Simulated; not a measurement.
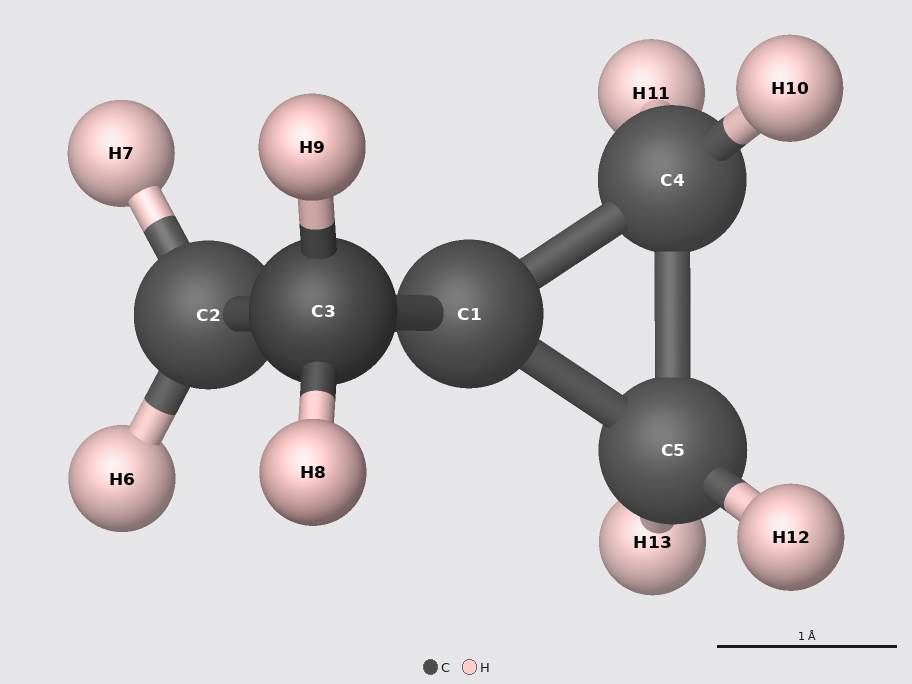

Atoms carry their numbers in the input. The computed structure is the end point of a PBE0-D4/def2-TZVP optimisation.

**What is the dihedral angle C4–C1–C2–C3?**

131° in size, that is anticlinal.

Timing: a run of the PBE0-D4/def2-TZVP relaxation behind this (13 atoms in its input) took 13 s (wall time) on 4 threads of Intel Xeon Platinum 8375C. The host was shared with other jobs. The program was a development build.
